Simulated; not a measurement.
**Geometry relaxation of Ge2H4F4 (part 1 of 2)**

System: Ge2H4F4.
Method: RKS PBE/def2-SVP.

The input holds or restrains some coordinates. It belongs to a series of runs on one base structure; here: pulled along the bonds that form and break, towards end A. Figures and captions count atoms from 1; the log counts them from 0 in places.

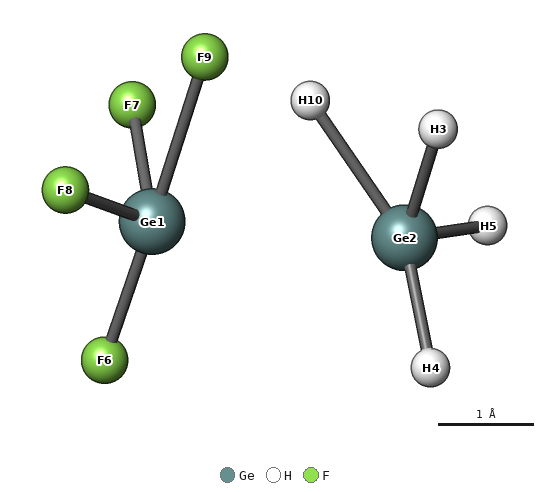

The structure as given in the input (ball-and-stick view, seen at a tilt; atoms are numbered from 1 in the order of the input). Sticks mark near contacts.

### Summary

| quantity | value |
| --- | --- |
| outcome | converged under the restraints of the input |
| total energy | −123922.0672 eV |
| mean-field energy | −123922.0672 eV |
| largest force (length of the vector) at the end, held atoms and coordinates included | 0.944 eV/Å |
| hardware | 4 threads of Arm Neoverse V2, 24 GiB of memory available, shared host |
| wall time | 34 s (CPU time 2.2 min) |
| peak memory | 0.21 GiB |

### The input
```yaml
crystal:
  periodic: [false, false, false]
  atoms:
    - { symbol: Ge, position_ang: [0.0, 0.0, 0.0] }
    - { symbol: Ge, position_ang: [0.0, 0.0, 2.75] }
    - { symbol: H, position_ang: [-1.3958, -0.4318, 3.2674] }
    - { symbol: H, position_ang: [1.0719, -0.9929, 3.2674] }
    - { symbol: H, position_ang: [0.324, 1.4247, 3.2674] }
    - { symbol: F, position_ang: [1.5842, 0.0, -0.5594] }
    - { symbol: F, position_ang: [-0.7913, 1.3709, -0.5594] }
    - { symbol: F, position_ang: [-0.7913, -1.3709, -0.5594] }
    - { symbol: F, position_ang: [-1.879, 0.0, 0.6243] }
    - { symbol: H, position_ang: [-1.4671, 0.0, 1.7619] }
basis:
  gaussian: { orbitals: def2-SVP }
hamiltonian:
  xc: pbe
relax:
  f_tol: 0.15
  max_steps: 25
  restrain:
    - { distance: [0, 8], at: 2.88, k: 30.0 }
    - { distance: [9, 1], at: 2.75, k: 30.0 }
    - { distance: [0, 1], at: 2.4, k: 30.0 }
    - { distance: [9, 8], at: 0.92, k: 30.0 }
output:
  orbitals: {}
```

Command:
```bash
dft run input.yaml --threads 4 --pin off --max-ram 5120MiB --backend cpu --events-out ev --progress --plain --runs-dir out
```

### Log
```
The last accepted step is kept in [file] (removed where the run ends without a failure and the disk answers)
Engine: dft, aarch64-unknown-linux-gnu
Functional definition: PBE
  parameter kappa = 0.804
  parameter beta = 0.06672455060314922
  exchange = pbe_x(kappa = kappa, mu = beta*pi^2/3)
  correlation = pbe_c(beta = beta)
1526 factors; their error is unknown
mean field evaluation 1: about -123912.2116 eV, gradient 6.8e1 eV
mean field evaluation 2: about -123880.7538 eV, gradient 1.6e2 eV
mean field evaluation 4: about -123918.7462 eV, gradient 1.1e1 eV
mean field evaluation 8: about -123918.9702 eV, gradient 2.9e-1 eV
mean field evaluation 16: about -123918.8662 eV, gradient 5.7e-4 eV
mean field -123918.86619677 eV, -4553.9343375072 hartree, gradient 4.0e-5 eV, S^2 0.000000; 0 other end points of the search recorded, 0 dependent functions left out
the calculation of the forces begins
reference -123918.86623385 eV, -4553.9343388697 hartree; 52, 52 occupied and 88, 88 virtual orbitals, 1526 factors
relax step   1: F+E_penalty+E_count = -123918.86619677 eV  Δ(F+E_penalty+E_count) = +0.000e0 eV  max|allowed force component| = 5.199e0 eV/Å  E_restraint = 29.68867737 eV  max|allowed force component, restraints' pulls added| = 2.940e1 eV/Å  Δτ_max = 0.0000 Å  (29 SCF iters, accepted)
  distance Ge 0 - F 8 = 1.9800 Å
  distance H 9 - Ge 1 = 1.7688 Å
  distance Ge 0 - Ge 1 = 2.7500 Å
  distance H 9 - F 8 = 1.2099 Å
these checks for a lower state are left out or cut short: starts, cluster_reference, orbital_swaps, neighbouring_geometries, increment
1526 factors; their error is unknown
mean field -123920.29837334 eV, -4553.9869690252 hartree, gradient 1.1e-5 eV, S^2 0.000000; 0 other end points of the search recorded, 0 dependent functions left out
[... from here on the field's lines of each further geometry are left out, up to the last ...]
relax step   2: F+E_penalty+E_count = -123920.29837334 eV  Δ(F+E_penalty+E_count) = -1.432e0 eV  max|allowed force component| = 3.633e0 eV/Å  E_restraint = 15.03280538 eV  max|allowed force component, restraints' pulls added| = 2.023e1 eV/Å  Δτ_max = 0.1947 Å  (34 SCF iters, accepted)
relax step   3: F+E_penalty+E_count = -123920.54426213 eV  Δ(F+E_penalty+E_count) = -2.459e-1 eV  max|allowed force component| = 5.151e0 eV/Å  E_restraint = 5.61395457 eV  max|allowed force component, restraints' pulls added| = 1.411e1 eV/Å  Δτ_max = 0.1945 Å  (33 SCF iters, accepted)
relax step   4: F+E_penalty+E_count = -123920.83510576 eV  Δ(F+E_penalty+E_count) = -2.908e-1 eV  max|allowed force component| = 3.518e0 eV/Å  E_restraint = 1.33036576 eV  max|allowed force component, restraints' pulls added| = 7.451e0 eV/Å  Δτ_max = 0.1949 Å  (31 SCF iters, accepted)
relax step   5: F+E_penalty+E_count = -123921.41582300 eV  Δ(F+E_penalty+E_count) = -5.807e-1 eV  max|allowed force component| = 1.701e0 eV/Å  E_restraint = 0.07154550 eV  max|allowed force component, restraints' pulls added| = 1.305e0 eV/Å  Δτ_max = 0.1947 Å  (30 SCF iters, accepted)
relax step   6: F+E_penalty+E_count = -123921.68499182 eV  Δ(F+E_penalty+E_count) = -2.692e-1 eV  max|allowed force component| = 9.172e-1 eV/Å  E_restraint = 0.01227150 eV  max|allowed force component, restraints' pulls added| = 9.711e-1 eV/Å  Δτ_max = 0.1942 Å  (31 SCF iters, accepted)
relax step   7: F+E_penalty+E_count = -123921.71535310 eV  Δ(F+E_penalty+E_count) = -3.036e-2 eV  max|allowed force component| = 8.291e-1 eV/Å  E_restraint = 0.00986834 eV  max|allowed force component, restraints' pulls added| = 7.198e-1 eV/Å  Δτ_max = 0.0663 Å  (26 SCF iters, accepted)
relax step   8: F+E_penalty+E_count = -123921.77624811 eV  Δ(F+E_penalty+E_count) = -6.090e-2 eV  max|allowed force component| = 2.744e-1 eV/Å  E_restraint = 0.00516604 eV  max|allowed force component, restraints' pulls added| = 4.841e-1 eV/Å  Δτ_max = 0.1999 Å  (32 SCF iters, accepted)
relax step   9: F+E_penalty+E_count = -123921.79335612 eV  Δ(F+E_penalty+E_count) = -1.711e-2 eV  max|allowed force component| = 3.425e-1 eV/Å  E_restraint = 0.00799418 eV  max|allowed force component, restraints' pulls added| = 7.567e-1 eV/Å  Δτ_max = 0.1887 Å  (32 SCF iters, accepted)
relax step  10: F+E_penalty+E_count = -123921.82492032 eV  Δ(F+E_penalty+E_count) = -3.156e-2 eV  max|allowed force component| = 3.155e-1 eV/Å  E_restraint = 0.00291853 eV  max|allowed force component, restraints' pulls added| = 1.437e-1 eV/Å  Δτ_max = 0.2000 Å  (30 SCF iters, accepted)
relax step  11: F+E_penalty+E_count = -123921.76532146 eV  Δ(F+E_penalty+E_count) = +5.960e-2 eV  max|allowed force component| = 2.050e0 eV/Å  E_restraint = 0.09691345 eV  max|allowed force component, restraints' pulls added| = 3.981e0 eV/Å  Δτ_max = 0.1954 Å  (31 SCF iters, rejected (line search))
relax step  12: F+E_penalty+E_count = -123921.83944368 eV  Δ(F+E_penalty+E_count) = -1.452e-2 eV  max|allowed force component| = 3.895e-1 eV/Å  E_restraint = 0.01308669 eV  max|allowed force component, restraints' pulls added| = 1.016e0 eV/Å  Δτ_max = 0.0934 Å  (29 SCF iters, accepted)
relax step  13: F+E_penalty+E_count = -123921.85356982 eV  Δ(F+E_penalty+E_count) = -1.413e-2 eV  max|allowed force component| = 2.805e-1 eV/Å  E_restraint = 0.00694885 eV  max|allowed force component, restraints' pulls added| = 4.928e-1 eV/Å  Δτ_max = 0.0999 Å  (25 SCF iters, accepted)
relax step  14: F+E_penalty+E_count = -123921.87444674 eV  Δ(F+E_penalty+E_count) = -2.088e-2 eV  max|allowed force component| = 2.671e-1 eV/Å  E_restraint = 0.00410189 eV  max|allowed force component, restraints' pulls added| = 9.009e-2 eV/Å  Δτ_max = 0.1499 Å  (29 SCF iters, accepted)
relax step  15: F+E_penalty+E_count = -123921.82372507 eV  Δ(F+E_penalty+E_count) = +5.072e-2 eV  max|allowed force component| = 2.357e0 eV/Å  E_restraint = 0.09111684 eV  max|allowed force component, restraints' pulls added| = 4.564e0 eV/Å  Δτ_max = 0.1996 Å  (31 SCF iters, rejected (line search))
relax step  16: F+E_penalty+E_count = -123921.88435528 eV  Δ(F+E_penalty+E_count) = -9.909e-3 eV  max|allowed force component| = 4.369e-1 eV/Å  E_restraint = 0.01378289 eV  max|allowed force component, restraints' pulls added| = 1.211e0 eV/Å  Δτ_max = 0.0979 Å  (29 SCF iters, accepted)
relax step  17: F+E_penalty+E_count = -123921.89844843 eV  Δ(F+E_penalty+E_count) = -1.409e-2 eV  max|allowed force component| = 3.158e-1 eV/Å  E_restraint = 0.00617578 eV  max|allowed force component, restraints' pulls added| = 4.006e-1 eV/Å  Δτ_max = 0.1000 Å  (28 SCF iters, accepted)
relax step  18: F+E_penalty+E_count = -123921.92182732 eV  Δ(F+E_penalty+E_count) = -2.338e-2 eV  max|allowed force component| = 3.415e-1 eV/Å  E_restraint = 0.00561281 eV  max|allowed force component, restraints' pulls added| = 2.732e-1 eV/Å  Δτ_max = 0.1500 Å  (30 SCF iters, accepted)
relax step  19: F+E_penalty+E_count = -123921.93794091 eV  Δ(F+E_penalty+E_count) = -1.611e-2 eV  max|allowed force component| = 1.528e0 eV/Å  E_restraint = 0.05052713 eV  max|allowed force component, restraints' pulls added| = 3.135e0 eV/Å  Δτ_max = 0.1957 Å  (32 SCF iters, rejected (line search))
relax step  20: F+E_penalty+E_count = -123921.94095893 eV  Δ(F+E_penalty+E_count) = -1.913e-2 eV  max|allowed force component| = 4.249e-1 eV/Å  E_restraint = 0.01082430 eV  max|allowed force component, restraints' pulls added| = 8.364e-1 eV/Å  Δτ_max = 0.0978 Å  (28 SCF iters, accepted)
relax step  21: F+E_penalty+E_count = -123921.96534819 eV  Δ(F+E_penalty+E_count) = -2.439e-2 eV  max|allowed force component| = 4.046e-1 eV/Å  E_restraint = 0.01376225 eV  max|allowed force component, restraints' pulls added| = 1.141e0 eV/Å  Δτ_max = 0.0975 Å  (29 SCF iters, accepted)
relax step  22: F+E_penalty+E_count = -123922.00975552 eV  Δ(F+E_penalty+E_count) = -4.441e-2 eV  max|allowed force component| = 4.738e-1 eV/Å  E_restraint = 0.00966751 eV  max|allowed force component, restraints' pulls added| = 4.446e-1 eV/Å  Δτ_max = 0.1500 Å  (29 SCF iters, accepted)
relax step  23: F+E_penalty+E_count = -123922.04284343 eV  Δ(F+E_penalty+E_count) = -3.309e-2 eV  max|allowed force component| = 6.987e-1 eV/Å  E_restraint = 0.00632552 eV  max|allowed force component, restraints' pulls added| = 2.678e-1 eV/Å  Δτ_max = 0.1479 Å  (29 SCF iters, accepted)
the calculation of the forces begins
reference -123922.06718686 eV, -4554.0519717232 hartree; 52, 52 occupied and 88, 88 virtual orbitals, 1526 factors
relax step  24: F+E_penalty+E_count = -123922.06715047 eV  Δ(F+E_penalty+E_count) = -2.431e-2 eV  max|allowed force component| = 6.872e-1 eV/Å  E_restraint = 0.01152784 eV  max|allowed force component, restraints' pulls added| = 1.349e-1 eV/Å  Δτ_max = 0.0929 Å  (29 SCF iters, accepted)
```

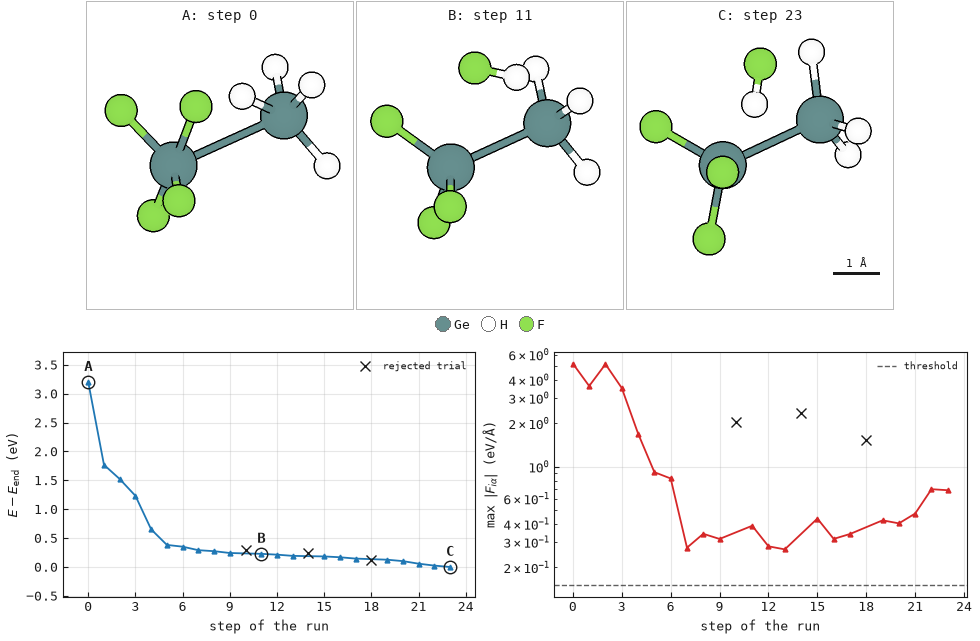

Frames of the restrained relaxation (ball-and-stick view, seen at a tilt) above the curves, on which the letters mark them (the first geometry is step 0 here and step 1 in the log).

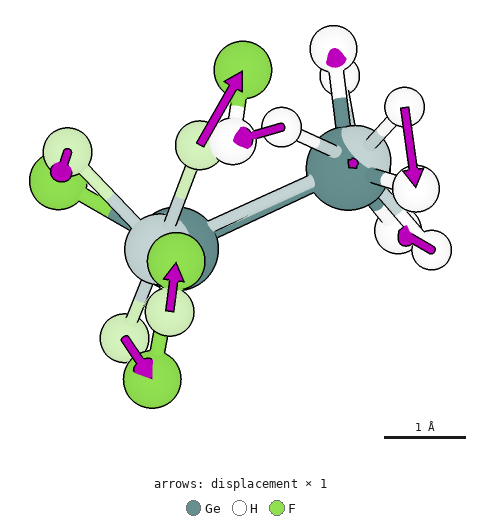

Start (faint) and end (solid) with the displacements as pink arrows, at true length (ball-and-stick view, seen at a tilt). The two geometries are laid on each other by the best rigid fit. The atom that moves furthest after the best rigid fit is F9 (1.08 Å). Largest moves by element: F 1.08 Å, H 1.04 Å, Ge 0.34 Å. Among the contacts that change: Ge2–H10 1.769 → 2.767 Å, Ge1–F9 1.980 → 2.881 Å, Ge1–Ge2 2.750 → 2.406 Å, F9–H10 1.210 → 0.941 Å. New bonds form: F9–H10 (1.21 → 0.94 Å). Bonds break: Ge1–F9 (1.98 → 2.88 Å), Ge2–H10 (1.77 → 2.77 Å). Among the angles that change: Ge2–Ge1–F7 109.5° → 120.8°, Ge2–Ge1–F6 109.4° → 119.3°, Ge2–Ge1–F8 109.5° → 102.5°. Over 23 geometry steps the energy falls by 3.201 eV. The largest force component goes from 5.2 to 0.69 eV/Å. The line search rejected the trial steps at points 10, 14, 18 (counted from 0) and went back. (Atoms are counted from 1 in the order of the input.)

```
  distance Ge 0 - F 8 = 2.8813 Å
  distance H 9 - Ge 1 = 2.7666 Å
  distance Ge 0 - Ge 1 = 2.4065 Å
  distance H 9 - F 8 = 0.9412 Å
1526 factors; their error is unknown
mean field -123922.06715047 eV, -4554.0519703859 hartree, gradient 2.4e-5 eV, S^2 0.000000; 1 other end points of the search recorded, 0 dependent functions left out
the calculation of the forces begins
reference -123922.06718686 eV, -4554.0519717232 hartree; 52, 52 occupied and 88, 88 virtual orbitals, 1526 factors
Total energy: -123922.06718686 eV, -4554.0519717232 hartree
Atom 0 at     0.233866     0.030982     0.246856 Å, force     0.096298     0.015030    -0.235048 eV/Å
Atom 1 at     0.094832     0.030738     2.649307 Å, force     0.245581     0.069587     0.601326 eV/Å
Atom 2 at    -0.788482    -1.184418     3.017011 Å, force     0.059083     0.059104    -0.037167 eV/Å
Atom 3 at     1.531592    -0.207083     3.175488 Å, force     0.066300     0.001205     0.011761 eV/Å
Atom 4 at    -0.453595     1.384757     3.140095 Å, force     0.056165    -0.058753    -0.028398 eV/Å
Atom 5 at     1.585141    -0.749404    -0.528988 Å, force    -0.002210    -0.004733     0.018975 eV/Å
Atom 6 at     0.017355     1.500781    -0.658788 Å, force     0.008621     0.005843    -0.001613 eV/Å
Atom 7 at    -1.156889    -0.996093    -0.221883 Å, force    -0.050116    -0.007618    -0.020006 eV/Å
Atom 8 at    -2.333334     0.464962     1.480896 Å, force    -0.239565     0.521935     0.377360 eV/Å
Atom 9 at    -2.074886    -0.275223     0.960206 Å, force    -0.240158    -0.601601    -0.687191 eV/Å
Dipole moment:     0.109072    -0.107588     0.601339 e Å
```

### Trajectory as extended XYZ (Å, eV, eV/Å), 24 frames, from step=1 to step=24
```
10
Properties=species:S:1:pos:R:3:forces:R:3 step=1 energy=-123918.86620
Ge    0.0000    0.0000    0.0000   -0.8019   0.0129   3.4135
Ge    0.0000    0.0000    2.7500    2.3784   0.3826  -0.5356
H    -1.3958   -0.4318    3.2674   -0.4000  -0.0466   0.0748
H     1.0719   -0.9929    3.2674   -0.2622  -0.0617   0.0379
H     0.3240    1.4247    3.2674   -0.1584  -0.0871   0.0475
F     1.5842    0.0000   -0.5594    2.0397   0.0040  -0.8522
F    -0.7913    1.3709   -0.5594    0.7627   2.9962  -2.0610
F    -0.7913   -1.3709   -0.5594    0.7452  -3.0097  -2.0511
F    -1.8790    0.0000    0.6243   -2.2816   0.0871   5.1987
H    -1.4671    0.0000    1.7619   -2.0219  -0.2777  -3.2724
10
Properties=species:S:1:pos:R:3:forces:R:3 step=2 energy=-123920.29837
Ge    0.0799    0.0001    0.0512   -2.9683   0.0006   2.7842
Ge    0.1361    0.0029    2.7548   -1.1956   0.4703  -1.3127
H    -1.3822   -0.4275    3.2620    0.9412   0.2742  -0.5345
H     1.0804   -1.0016    3.2726    0.8492  -0.8751   0.5255
H     0.3257    1.4280    3.2696    0.1548   0.2449   0.1108
F     1.6183    0.0000   -0.5707    2.7539   0.0013  -1.2604
F    -0.7703    1.3734   -0.5636    0.9436   1.1058  -0.8859
F    -0.7704   -1.3734   -0.5635    0.9420  -1.1085  -0.8768
F    -2.0350    0.0007    0.6970   -0.6120   0.0915   3.6333
H    -1.6269   -0.0026    1.6508   -1.8087  -0.2050  -2.1835
10
Properties=species:S:1:pos:R:3:forces:R:3 step=3 energy=-123920.54426
Ge    0.1842    0.0001    0.1180   -5.1511   0.0064   1.4415
Ge    0.2415    0.0097    2.7290   -2.9067   0.6248  -1.0931
H    -1.3594   -0.4216    3.2494    1.6221   0.3678  -0.7679
H     1.0986   -1.0171    3.2816    1.2992  -1.2359   0.7065
H     0.3305    1.4325    3.2702    0.3384   0.2929   0.0435
F     1.6648    0.0000   -0.5935    3.2975  -0.0021  -1.5751
F    -0.7518    1.3648   -0.5604    1.4272  -0.2368   0.1422
F    -0.7519   -1.3647   -0.5603    1.4302   0.2363   0.1483
F    -2.1986    0.0020    0.7594   -1.8893   0.1118  -1.6803
H    -1.8023   -0.0057    1.5667    0.5324  -0.1653   2.6344
10
Properties=species:S:1:pos:R:3:forces:R:3 step=4 energy=-123920.83511
Ge    0.2356    0.0007    0.1825   -3.5180   0.0068  -0.5980
Ge    0.3112    0.0195    2.6928   -3.0202   0.3241  -0.2484
H    -1.3063   -0.4109    3.2243    1.6801   0.3618  -0.8619
H     1.1291   -1.0420    3.2953    1.0249  -0.8474   0.4711
H     0.3432    1.4388    3.2683    0.4227   0.1951  -0.0563
F     1.7274   -0.0001   -0.6200    1.4154  -0.0042  -0.5494
F    -0.7131    1.3450   -0.5429    1.3545  -0.4678   0.5896
F    -0.7130   -1.3446   -0.5424    1.3621   0.4747   0.5998
F    -2.3935    0.0049    0.7578   -1.5758   0.1194  -1.9510
H    -1.9651   -0.0114    1.5444    0.8542  -0.1625   2.6046
10
Properties=species:S:1:pos:R:3:forces:R:3 step=5 energy=-123921.41582
Ge    0.2334    0.0023    0.2160   -1.1031   0.0016  -0.6452
Ge    0.3091    0.0178    2.6562   -1.7008   0.0514   0.4386
H    -1.2023   -0.3934    3.1494    0.8169   0.1509  -0.5566
H     1.1714   -1.0531    3.2923    0.4930  -0.2003   0.0576
H     0.3875    1.4418    3.2468    0.3636   0.0244  -0.1437
F     1.7539   -0.0007   -0.6036    0.5294   0.0002  -0.0088
F    -0.6341    1.3415   -0.4936    0.4588   0.2437   0.2182
F    -0.6341   -1.3390   -0.4911    0.4578  -0.2366   0.2365
F    -2.5708    0.0152    0.7330   -0.4744   0.0999  -0.6242
H    -2.1584   -0.0324    1.5548    0.1588  -0.1353   1.0277
```
